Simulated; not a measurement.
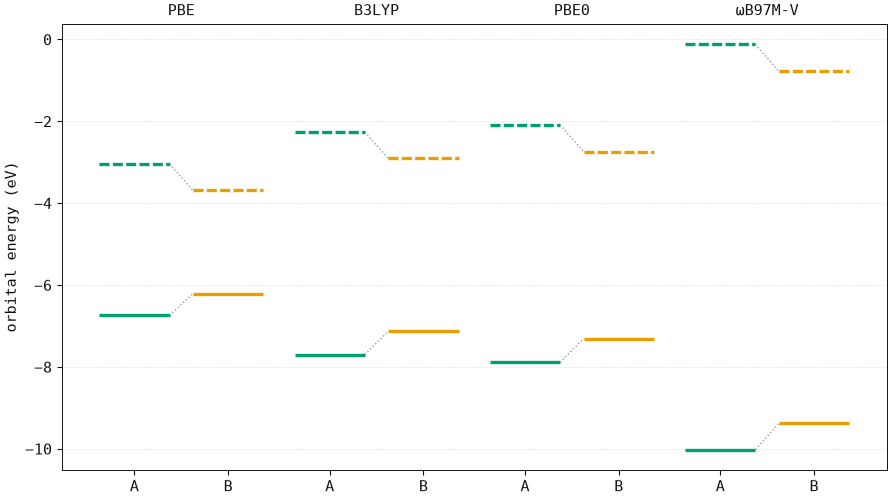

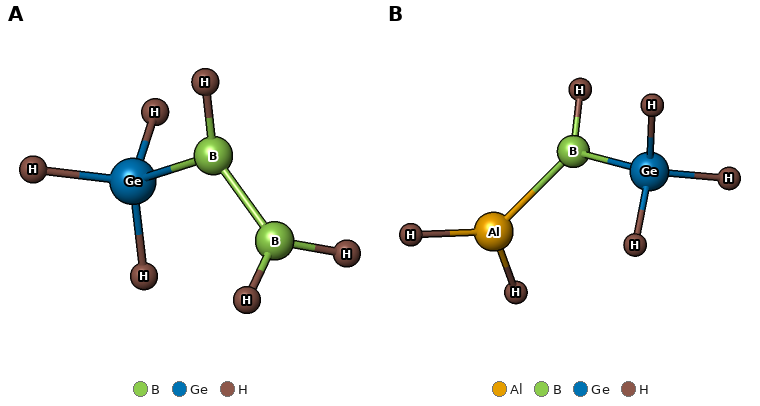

One change: A, B₂GeH₆ (SMILES B[BH][GeH3]), becomes B, AlBGeH₆ (SMILES [AlH2][BH][GeH3]). BH₂ on B is replaced by AlH₂. HOMO (solid) and LUMO (dashed) computed in def2-TZVPP at PBE0-D4/def2-TZVP geometries, both minima by their frequencies, gas phase.

### What does the change do to HOMO and LUMO?

PBE: the HOMO rises by 0.53 eV, the LUMO falls by 0.65 eV, and the separation goes from 3.70 to 2.52 eV. B3LYP: the HOMO rises by 0.57 eV, the LUMO falls by 0.64 eV, and the separation goes from 5.43 to 4.22 eV. PBE0: the HOMO rises by 0.58 eV, the LUMO falls by 0.66 eV, and the separation goes from 5.80 to 4.56 eV. ωB97M-V: the HOMO rises by 0.64 eV, the LUMO falls by 0.66 eV, and the separation goes from 9.90 to 8.60 eV.

### Do the functionals agree on the effect?

They agree on the direction for both levels; the HOMO shift lies between 0.53 and 0.64 eV and the LUMO shift between −0.66 and −0.64 eV, while the separations themselves differ by up to 6.2 eV between functionals.
